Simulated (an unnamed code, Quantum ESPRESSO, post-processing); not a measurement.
# Screening and band shifts of honeycomb InAs, 3 layers, AB stacking, part 5 of 6

Aim: how honeycomb InAs, 3 layers, AB stacking screens a field along its normal, and what the field does to its bands.

Quantum ESPRESSO 7.5; plane-wave DFT, LDA, GBRV ultrasoft pseudopotentials; geometry and cross-check by the unnamed code with PAW datasets.

So far. Step 10 (Bands along a path: field 0.2 V/Å): By band count these two levels touch or overlap: there is no gap, and they are no band edges. Step 10 (Bands along a path: field 0.2 V/Å): Upper empty bands that drop with the field can be states of the vacuum, held by the sawtooth; they depend on the cell's width.

**11. Ground state: field -0.2 V/Å**

f3.in

```
&control
  prefix = 'f3'
  outdir = './out'
  pseudo_dir = './pseudo'
  calculation = 'scf'
  tprnfor = .true.
  tefield = .true.
  dipfield = .true.
/
&system
  ibrav = 0
  nat = 6
  ntyp = 2
  ecutwfc = 40
  ecutrho = 200
  occupations = 'smearing'
  smearing = 'fd'
  degauss = 0.004
  edir = 3
  emaxpos = 0.97
  eopreg = 0.04
  eamp = -0.00388938
/
&electrons
  conv_thr = 1e-09
  mixing_beta = 0.4
  electron_maxstep = 120
  mixing_mode = 'plain'
  startingpot = 'file'
/
ATOMIC_SPECIES
  As  74.9216  as_lda_v1.uspp.F.UPF
  In  114.8180  in_lda_v1.4.uspp.F.UPF
CELL_PARAMETERS angstrom
  4.34089603705424 0.00000000000000 -0.00000000000000
  -2.17044801852712 3.75932624327617 -0.00000000000000
  -0.00000000000000 -0.00000000000000 25.58000000000000
ATOMIC_POSITIONS crystal
  As  0.666666666667 0.333333333333 0.349085818733
  In  0.333333333333 0.666666666667 0.378709512773
  As  -0.000000000000 -0.000000000000 0.481706415584
  In  0.666666666667 0.333333333333 0.514302167437
  As  0.666666666667 0.333333333333 0.624919224277
  In  0.333333333333 0.666666666667 0.651276861196
K_POINTS automatic
  6 6 1 0 0 0
```

Started as:

```bash
$ cp -r out/f0.save out/f3.save
$ OMP_NUM_THREADS=1 mpirun -n 4 pw.x -nk 2 -in f3.in > f3.out
```

What it wrote:

```text
[banner, memory and clock lines left out]
Program PWSCF v.7.5 starts
[...]
number of electrons       =        54.00
     number of Kohn-Sham states=           32
     kinetic-energy cutoff     =      40.0000  Ry
     charge density cutoff     =     200.0000  Ry
[...]
number of k points=    20  Fermi-Dirac smearing, width (Ry)=  0.0040
[...]
Dense  grid:   134641 G-vectors     FFT dimensions: (  40,  40, 225)
[...]
The initial density is read from file :
[...]
negative rho (up, down):  3.487E-04 0.000E+00
[...]
Starting wfcs are   39 randomized atomic wfcs
[...]
negative rho (up, down):  2.940E-04 0.000E+00
[...]
estimated scf accuracy    <       5.24569833 Ry
[...]
negative rho (up, down):  2.926E-04 0.000E+00
[...]
estimated scf accuracy    <    1592.06606908 Ry
[...]
negative rho (up, down):  1.844E-04 0.000E+00
[...]
estimated scf accuracy    <      20.33019410 Ry
[...]
negative rho (up, down):  1.239E-04 0.000E+00
[...]
estimated scf accuracy    <       0.61609442 Ry
[...]
negative rho (up, down):  1.034E-04 0.000E+00
[...]
estimated scf accuracy    <       0.24632843 Ry
[...]
negative rho (up, down):  1.026E-04 0.000E+00
[...]
estimated scf accuracy    <       0.12897216 Ry
[...]
negative rho (up, down):  1.049E-04 0.000E+00
[...]
estimated scf accuracy    <       0.05368311 Ry
[...]
negative rho (up, down):  1.082E-04 0.000E+00
[...]
estimated scf accuracy    <       0.02929986 Ry
[...]
negative rho (up, down):  1.117E-04 0.000E+00
[...]
estimated scf accuracy    <       0.01437327 Ry
[...]
negative rho (up, down):  1.272E-04 0.000E+00
[...]
estimated scf accuracy    <       0.00739983 Ry
[...]
negative rho (up, down):  1.370E-04 0.000E+00
[...]
estimated scf accuracy    <       0.00195265 Ry
[...]
negative rho (up, down):  1.540E-04 0.000E+00
[...]
estimated scf accuracy    <       0.00433155 Ry
[...]
negative rho (up, down):  1.585E-04 0.000E+00
[...]
estimated scf accuracy    <       0.00204785 Ry
[...]
negative rho (up, down):  2.310E-04 0.000E+00
[...]
estimated scf accuracy    <       0.00037954 Ry
[...]
negative rho (up, down):  2.748E-04 0.000E+00
[...]
estimated scf accuracy    <       0.00019158 Ry
[...]
negative rho (up, down):  3.344E-04 0.000E+00
[...]
estimated scf accuracy    <       0.00000082 Ry
[...]
negative rho (up, down):  3.350E-04 0.000E+00
[...]
estimated scf accuracy    <       0.00000137 Ry
[...]
negative rho (up, down):  3.386E-04 0.000E+00
[...]
estimated scf accuracy    <       0.00000010 Ry
[...]
negative rho (up, down):  3.407E-04 0.000E+00
[...]
estimated scf accuracy    <          6.4E-09 Ry
[...]
negative rho (up, down):  3.406E-04 0.000E+00
[...]
estimated scf accuracy    <          1.0E-09 Ry
[...]
negative rho (up, down):  3.411E-04 0.000E+00
[...]
Computed dipole along edir(3) :
        Dipole               -0.0048 Ry au,         -0.0121 Debye
        Dipole field         -0.0000 Ry au,
        E field amplitude [Ha a.u.]: -3.8894E-03
        Potential amp.       -0.3590 Ry
        Total length         46.4056 bohr
[...]
the Fermi energy is    -0.3008 ev
!    total energy              =    -518.65984638 Ry
     estimated scf accuracy    <          3.9E-10 Ry
     smearing contrib. (-TS)   =      -0.00102398 Ry
     internal energy E=F+TS    =    -518.65882240 Ry
[...]
one-electron contribution =   -2035.53722599 Ry
     hartree contribution      =    1040.23200267 Ry
     xc contribution           =    -204.63586660 Ry
     ewald contribution        =     681.28230455 Ry
     electric field correction =      -0.00003703 Ry
     convergence has been achieved in  21 iterations
     negative rho (up, down):  3.411E-04 0.000E+00
[...]
Total force =     0.015308     Total SCF correction =     0.000095
[...]
```

Numbers from this step:

```
free energy                          : -7056.7267 eV
energy at zero smearing              : -7056.7197 eV
Fermi energy                         : -0.3008 eV
dipole along the normal              : -0.002519 e·Å
valence top, on the run's zero       : -0.3601 eV
conduction bottom, on the run's zero : -0.3601 eV
gap by band count                    : 1.23e-7 eV
```

By band count these two levels touch or overlap: there is no gap, and they are no band edges.

The dipole goes from 0.1878 to -0.0025 e Å, 0.9518 e Å per V/Å.

**12. Electrostatic potential**

f3.pot.in

```
&inputpp
  prefix = 'f3'
  outdir = './out'
  filplot = 'f3.pot.dat'
  plot_num = 11
/
```

Started as:

```bash
$ OMP_NUM_THREADS=1 mpirun -n 4 pp.x -in f3.pot.in > f3.pot.out
```

Numbers from this step:

```
slope of the potential above                                          : -0.1997 eV/Å
upper vacuum line continued to the top atoms, over the Fermi level    : 3.885 eV
slope of the potential below                                          : -0.2000 eV/Å
lower vacuum line continued to the bottom atoms, over the Fermi level : 5.405 eV
```

The slope in the vacuum is -0.200 eV/Å for an applied -0.20 V/Å, as it should be.

Each curve counts from the Fermi level of its own run.

The potential energy (potential at 0 V/Å) oscillates, so the rows of the table below give means over windows of 5 Å about each position, cut where the curve ends. Its maxima inside the range that stand out by 2 % of the span (Å: eV): 8.9: 15.8, 11.0: 3.26, 12.3: 16.3, 14.6: 3.10, 15.9: 13.7. Its minima: 8.3: 1.31, 9.7: -9.52, 11.6: 0.942, 13.1: -9.64, 15.3: -0.191, 16.7: -10.7.

The runs together. The potential energy by z; means over each step:

```csv
z (Å),potential at 0 V/Å (eV),potential at 0.1 V/Å (eV),potential at 0.2 V/Å (eV),potential at -0.2 V/Å (eV)
0,5.63,5.00,4.38,6.87
5,5.60,5.33,5.07,6.14
10,3.48,3.47,3.47,3.48
15,-0.529,-0.523,-0.517,-0.537
20,3.26,3.46,3.66,2.89
25,3.72,4.19,4.67,2.78
```

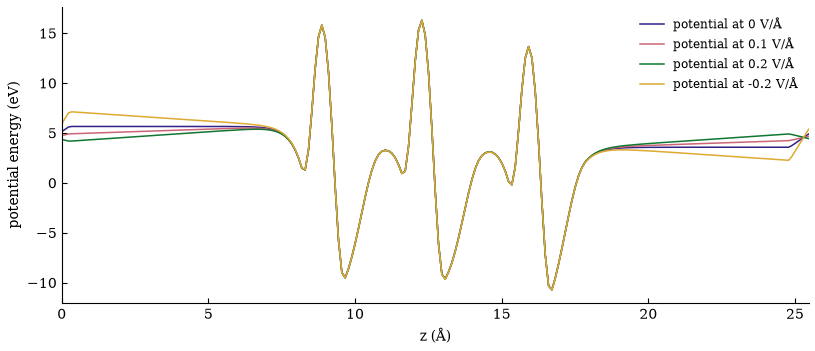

Potential energy, plotted against z.

**13. Band structure: field -0.2 V/Å**

f3.bands.in

```
&control
  prefix = 'f3.bands'
  outdir = './out'
  pseudo_dir = './pseudo'
  calculation = 'bands'
  tefield = .true.
  dipfield = .true.
/
&system
  ibrav = 0
  nat = 6
  ntyp = 2
  ecutwfc = 40
  ecutrho = 200
  occupations = 'smearing'
  smearing = 'fd'
  degauss = 0.004
  edir = 3
  emaxpos = 0.97
  eopreg = 0.04
  eamp = -0.00388938
  nbnd = 33
/
&electrons
  conv_thr = 1e-07
  mixing_beta = 0.4
  electron_maxstep = 120
  mixing_mode = 'local-TF'
/
ATOMIC_SPECIES
  As  74.9216  as_lda_v1.uspp.F.UPF
  In  114.8180  in_lda_v1.4.uspp.F.UPF
CELL_PARAMETERS angstrom
  4.34089603705424 0.00000000000000 -0.00000000000000
  -2.17044801852712 3.75932624327617 -0.00000000000000
  -0.00000000000000 -0.00000000000000 25.58000000000000
ATOMIC_POSITIONS crystal
  As  0.666666666667 0.333333333333 0.349085818733
  In  0.333333333333 0.666666666667 0.378709512773
  As  -0.000000000000 -0.000000000000 0.481706415584
  In  0.666666666667 0.333333333333 0.514302167437
  As  0.666666666667 0.333333333333 0.624919224277
  In  0.333333333333 0.666666666667 0.651276861196
K_POINTS crystal_b
4
  0.0000000000 0.0000000000 0.0000000000 14
  0.5000000000 0.0000000000 0.0000000000 14
  0.3333333333 0.3333333333 0.0000000000 14
  0.0000000000 0.0000000000 0.0000000000 1
```

Started as:

```bash
$ cp -r out/f3.save out/f3.bands.save
$ cp out/f3.xml out/f3.bands.xml
$ OMP_NUM_THREADS=1 mpirun -n 4 pw.x -nk 4 -in f3.bands.in > f3.bands.out
```

What it wrote:

```text
[banner, memory and clock lines left out]
Program PWSCF v.7.5 starts
[citation notice left out]

[...]
bravais-lattice index     =            0
     lattice parameter (alat)  =       8.2031  a.u.
     unit-cell volume          =    2816.9980 (a.u.)^3
     number of atoms/cell      =            6
     number of atomic types    =            2
     number of electrons       =        54.00
     number of Kohn-Sham states=           33
     kinetic-energy cutoff     =      40.0000  Ry
     charge density cutoff     =     200.0000  Ry
     Exchange-correlation=  SLA  PZ   NOGX NOGC
                           (   1   1   0   0   0   0   0)

[...]
PseudoPot. # 1 for As read from file:
     ./pseudo/as_lda_v1.uspp.F.UPF
     Pseudo is Ultrasoft + core correction, Zval =  5.0
     Generated by new atomic code, or converted to UPF format
     Using radial grid of  875 points,  6 beta functions with:
                l(1) =   0
                l(2) =   0
                l(3) =   1
                l(4) =   1
                l(5) =   2
                l(6) =   2
     Q(r) pseudized with  8 coefficients,  rinner =    1.300   1.300   1.300
                                                       1.300   1.300

     PseudoPot. # 2 for In read from file:
     ./pseudo/in_lda_v1.4.uspp.F.UPF
     Pseudo is Ultrasoft + core correction, Zval = 13.0
     Generated by new atomic code, or converted to UPF format
     Using radial grid of  889 points,  6 beta functions with:
                l(1) =   0
                l(2) =   0
                l(3) =   1
                l(4) =   1
                l(5) =   2
                l(6) =   2
     Q(r) pseudized with  6 coefficients,  rinner =    1.400   1.400   1.400
                                                       1.400   1.400

     atomic species   valence    mass     pseudopotential
     As                5.00    74.92160     As( 1.00)
     In               13.00   114.81800     In( 1.00)

     No symmetry found

[...]
number of k points=    43  Fermi-Dirac smearing, width (Ry)=  0.0040
[...]
Dense  grid:   134641 G-vectors     FFT dimensions: (  40,  40, 225)

     Smooth grid:    96459 G-vectors     FFT dimensions: (  36,  36, 200)

     The potential is recalculated from file :
     ./out/f3.bands.save/charge-density

     negative rho (up, down):  3.411E-04 0.000E+00

     Adding external electric field

     Computed dipole along edir(3) :
        Dipole               -0.0048 Ry au,         -0.0121 Debye
        Dipole field         -0.0000 Ry au,

        E field amplitude [Ha a.u.]: -3.8894E-03
        Potential amp.       -0.3590 Ry
        Total length         46.4056 bohr

     Starting wfcs are   39 randomized atomic wfcs

     Band Structure Calculation
     Davidson diagonalization with overlap

     ethr =  1.85E-10,  avg # of iterations = 57.4

     End of band structure calculation

          k = 0.0000 0.0000 0.0000 ( 12055 PWs)   bands (ev):

   -15.5075 -15.4172 -15.4172 -15.3287 -15.3287 -14.5873 -14.4883 -14.4883
   -14.4064 -14.4064 -14.3246 -14.2454 -14.2454 -14.1611 -14.1611 -12.2939
   -11.2808 -10.6827  -5.1093  -3.4305  -2.2144  -1.7647  -1.7647  -0.6726
    -0.6726  -0.4643  -0.3603  -0.3603   0.4273   0.5997   1.2510   2.6439
     3.2107

          k = 0.0357 0.0206 0.0000 ( 12055 PWs)   bands (ev):

   -15.5077 -15.4174 -15.4168 -15.3289 -15.3285 -14.5871 -14.4891 -14.4880
   -14.4066 -14.4062 -14.3247 -14.2457 -14.2450 -14.1613 -14.1608 -12.2839
   -11.2706 -10.6733  -5.1071  -3.4438  -2.3372  -1.8019  -1.7867  -0.7635
    -0.7014  -0.5288  -0.3720  -0.3318   0.5824   0.7081   1.2740   2.6503
     3.1664

[...]
```

This step gave:

```
valence top, on the run's zero       : -0.3603 eV
conduction bottom, on the run's zero : -0.3603 eV
gap by band count                    : 2.82e-8 eV
```

Band numbers count within the set of bands kept for display. The electronic bands at the labelled points (eV, zero at the Fermi level; # counts the bands kept):

| point | #6 | #7 | #8 | #9 | #10 | #11 | #12 | #13 |
| --- | --- | --- | --- | --- | --- | --- | --- | --- |
| Γ | -0.37 | -0.37 | -0.16 | -0.06 | -0.06 | 0.73 | 0.90 | 1.55 |
| M | -1.73 | -1.39 | -1.07 | -0.51 | 0.18 | 0.89 | 1.14 | 2.31 |
| K | -2.78 | -2.27 | -0.60 | -0.21 | 0.21 | 1.52 | 2.52 | 3.44 |
| Γ | -0.37 | -0.37 | -0.16 | -0.06 | -0.06 | 0.73 | 0.90 | 1.55 |

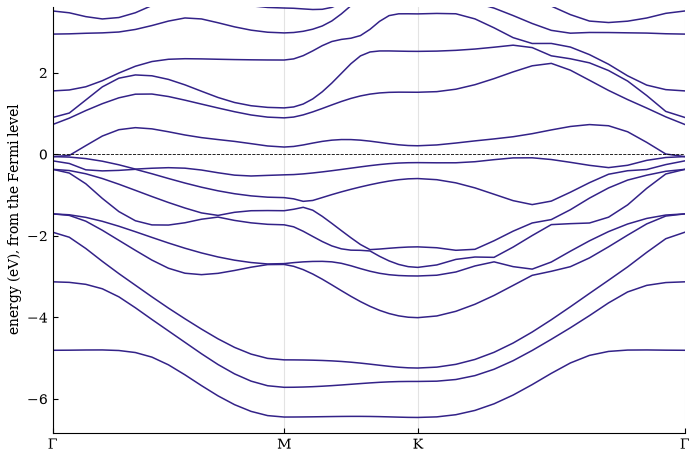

Electronic bands along the path.

By band count these two levels touch or overlap: there is no gap, and they are no band edges.

Upper empty bands that drop with the field can be states of the vacuum, held by the sawtooth; they depend on the cell's width.

**14. Density by pp.x**

The density shows how far the electrons spill into the vacuum.

f0.rho.in

```
&inputpp
  prefix = 'f0'
  outdir = './out'
  filplot = 'f0.rho.dat'
  plot_num = 0
/
```

Started as:

```bash
$ OMP_NUM_THREADS=1 mpirun -n 4 pp.x -in f0.rho.in > f0.rho.out
```

What it wrote:

```text
[banner, memory and clock lines left out]
Program POST-PROC v.7.5 starts

          URL

     ./out/f0.save/

     IMPORTANT: XC functional enforced from input :
     Exchange-correlation= PZ
                           (   1   1   0   0   0   0   0)
     Any further DFT definition will be discarded
     Please, verify this is what you really want

     negative rho (up, down):  3.487E-04 0.000E+00

     Adding external electric field

     Computed dipole along edir(3) :
        Dipole                0.3550 Ry au,          0.9022 Debye
        Dipole field          0.0016 Ry au,

        Potential amp.       -0.1470 Ry
        Total length         46.4056 bohr

     Calling punch_plot, plot_num =   0
     Writing data to file  f0.rho.dat
     Message from routine chdens:
     namelist plot not found or invalid, exiting
```

Numbers from this step:

- electrons by integration: 54.00 e

The valence density, planar mean oscillates, so the rows of the table below give means over windows of 2 Å about each position, cut where the curve ends. Its maxima inside the range that stand out by 2 % of the span (Å: e/Å³): 9.7: 0.824, 13.1: 0.809, 16.6: 0.838. Its minima: 11.0: 0.0721, 14.6: 0.0613.

Mean over planes. Valence density, planar mean against z; means over each step:

```csv
z (Å),"valence density, planar mean (e/Å³)"
4,5.5e-6
6,0.00134
8,0.115
10,0.433
12,0.274
14,0.295
16,0.433
18,0.103
20,6.2e-4
22,5.5e-6
```

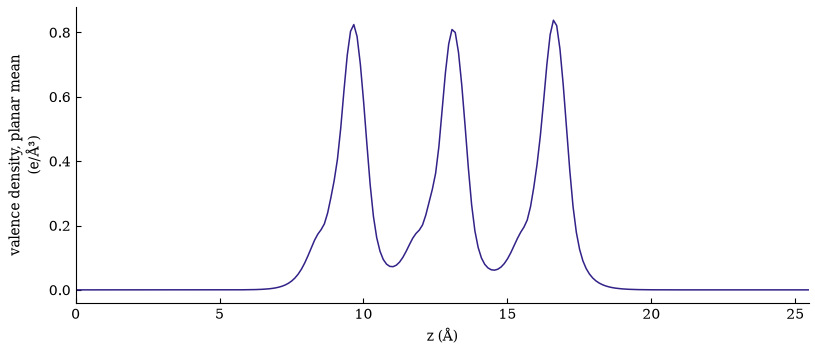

Valence density, planar mean, plotted against z.

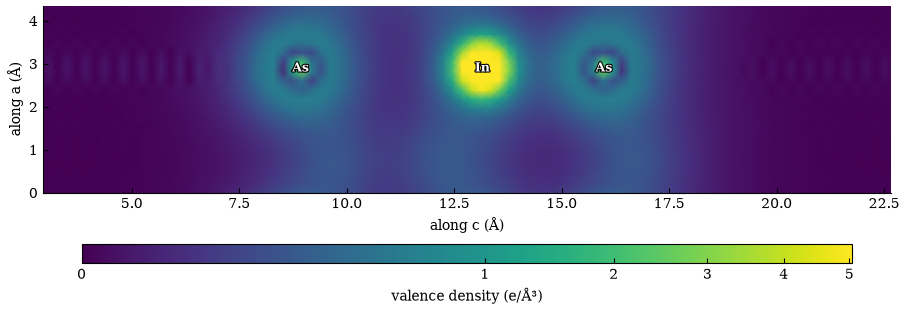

Valence density in the ca plane at fractional y = 0.333, with atoms of As and In within 0.2 Å of it. It is the smooth field of the valence electrons, not physical close to the nuclei. The colour scale is stretched toward low values. The far vacuum is left out of the map.

The density integrates to 54.000 electrons, as the 54 of the input ask.

**15. Valence density**

f2.rho.in

```
&inputpp
  prefix = 'f2'
  outdir = './out'
  filplot = 'f2.rho.dat'
  plot_num = 0
/
```

Started as:

```bash
$ OMP_NUM_THREADS=1 mpirun -n 4 pp.x -in f2.rho.in > f2.rho.out
```

**16. Charge moved by a field of 0.2 V/Å**

Numbers from this step:

* largest charge moved across a plane: 0.001134 e/Å²
* dipole step: -2.097 eV

The planar mean oscillates, so the rows of the table below give means over windows of 2.5 Å about each position, cut where the curve ends. Its maxima inside the range that stand out by 2 % of the span (Å: e/Å³): 7.8: 6.9e-4, 9.5: 1.3e-4, 11.6: 1.3e-4, 13.2: 8.2e-5, 15.1: 2.0e-5, 16.6: 1.0e-4. Its minima: 9.1: -1.6e-5, 10.6: -1.2e-4, 12.5: -5.9e-5, 14.2: -3.7e-5, 15.7: -7.6e-5, 17.8: -7.0e-4.

Table of planar mean by z; means over each step:

```
z (Å)  planar mean (e/Å³)
  0.0                   0
  2.5              9.8e-8
  5.0              2.0e-5
  7.5              4.0e-4
 10.0             -2.7e-6
 12.5              3.8e-5
 15.0             -2.2e-5
 17.5             -3.5e-4
 20.0             -8.6e-5
 22.5             -9.0e-7
 25.0             -8.3e-9
```

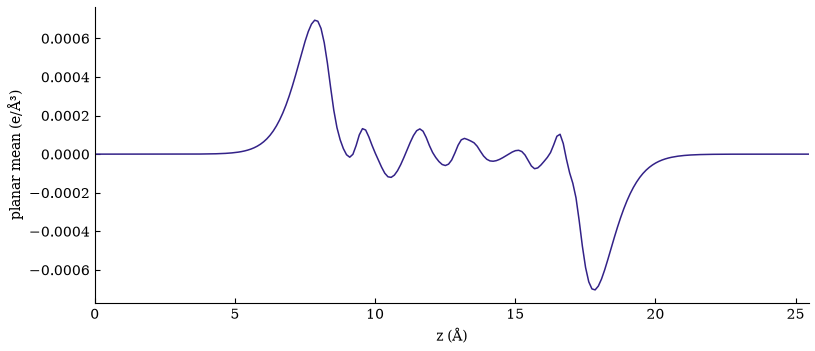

Planar mean, plotted against z.

Running integral, electrons below z against z:

| z (Å) | running integral, electrons below z (e/Å²) |
| --- | --- |
| 2 | 5.8e-9 |
| 4 | 4.8e-7 |
| 6 | 3.4e-5 |
| 8 | 7.9e-4 |
| 10 | 0.00111 |
| 12 | 0.00111 |
| 14 | 0.00113 |
| 16 | 0.00108 |
| 18 | 5.6e-4 |
| 20 | 2.3e-5 |
| 22 | 4.5e-7 |
| 24 | 7.1e-9 |

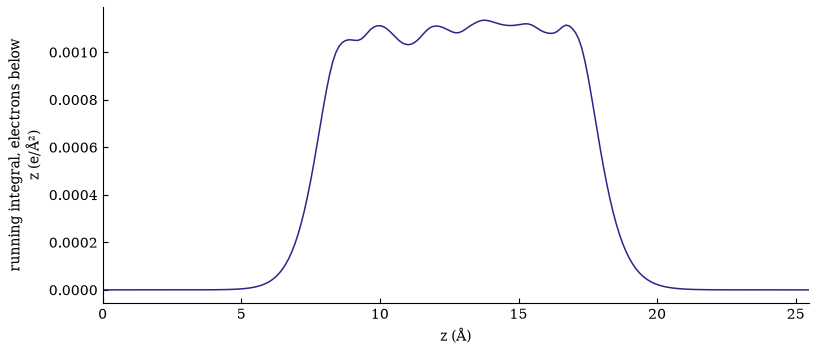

Running integral, electrons below z against z.

**17. Polarisability from the dipole between 0 and 0.1 V/A**

Read from the output:

| Quantity | Value |
| --- | --- |
| change of slope in the vacuum | 0.09996 eV/Å |
| polarisability a cell | 13.62 Å³ |
| sheet polarisability 4πα/A | 10.49 Å |

Table of change of the potential energy, second field less first by z:

| z (Å) | change of the potential energy, second field less first (eV) |
| --- | --- |
| 0 | -0.396 |
| 2 | -0.574 |
| 4 | -0.374 |
| 6 | -0.175 |
| 8 | -0.0224 |
| 10 | -0.00684 |
| 12 | -4.9e-4 |
| 14 | -4.6e-4 |
| 16 | -0.00191 |
| 18 | 0.0168 |
| 20 | 0.179 |
| 22 | 0.378 |
| 24 | 0.578 |

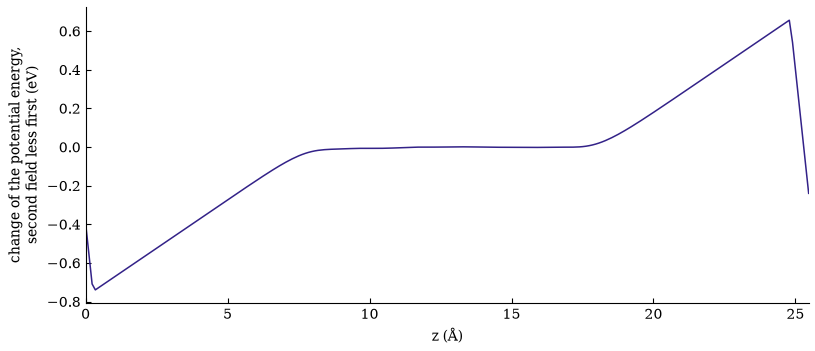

Change of the potential energy, second field less first against z.

**18. Dipole against field**

Table of dipole along the normal, dipole moment by applied field:

```csv
applied field (V/Å),"dipole along the normal, dipole moment (e·Å)"
-0.200,-0.00252
0.000,0.188
0.100,0.282
0.200,0.377
```

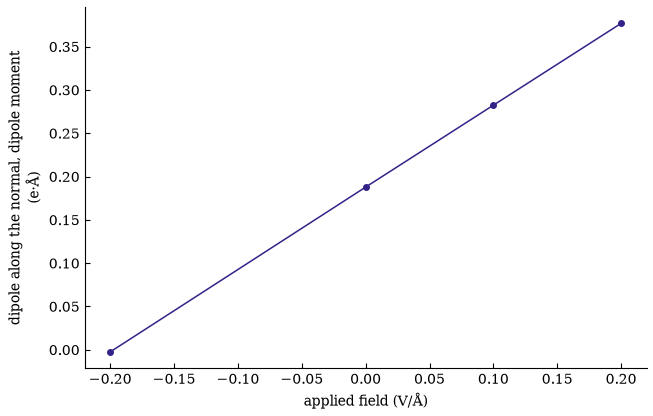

Dipole along the normal, dipole moment, plotted against applied field.

(Part 5 of 6 ends here.)

[Logs are printed without paths, hosts, clocks, repeated set-up lines and the standing remarks that a program may print on its own settings, such as how far it seeks lower states.]

[Hosts, paths, dates, database ids (printed as entryN), source tags and the programs' standing remarks are cut or masked in the printed files.]

[Maps of the electrostatic potential energy from the unnamed code leave out the sawtooth potential of an applied field or a dipole correction, so their vacuum need not be flat; planar profiles and work functions include it.]
